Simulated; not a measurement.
# 71SiO₂–17CaO–12Al₂O₃ (mol %) glass: a cell of the computed structure

A 71SiO₂–17CaO–12Al₂O₃ (mol %) glass at 2.72 g/cm³. 74 atoms were held at 4000 K as a melt, then quenched to 300 K at 500 K/ps, with the pair potential of Pedone and co-workers (2006). After that the atoms were relaxed with LDA in the fixed cell. At this density LDA finds a pressure of −3.5 GPa: the cell would rather shrink. The frame is the periodic cell; solids at its faces reach over the edge.

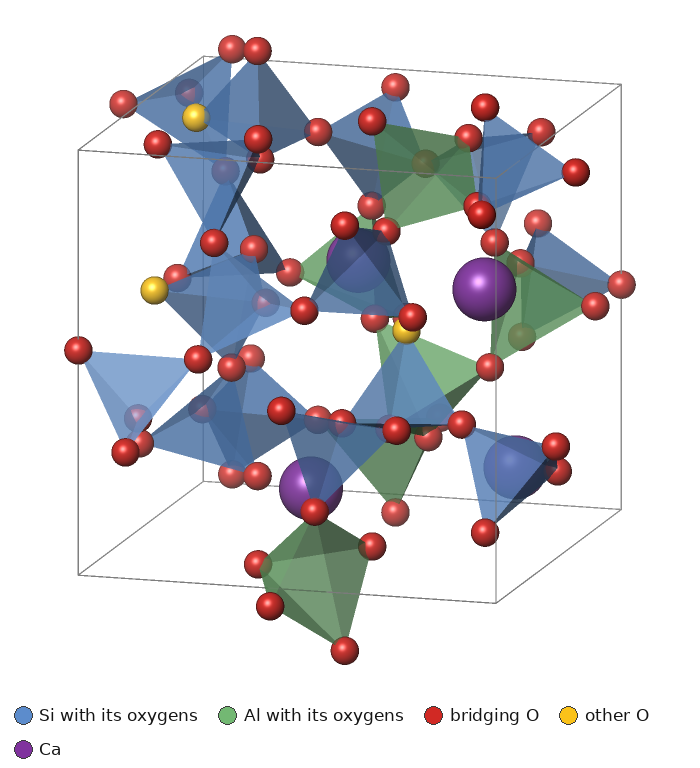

Each solid has a Si or Al atom inside and that atom's oxygens at its corners. 44 of the 47 oxygens (red) bridge: they belong to two or more such atoms. The other 3 (yellow) don't. Of the 47 pairs of neighbouring polyhedra, 46 share a corner and 1 an edge. Real glass of this kind has fewer aluminium atoms without exactly four oxygens; some of these come from the fast quench.

The run (relaxation of atoms, LDA, Ca4Al6Si17O47, 74 atoms, k-mesh 1×1×1, cutoff 420 eV) took 29 s on 4 threads of Intel Xeon Platinum 8488C (Sapphire Rapids), shared host.
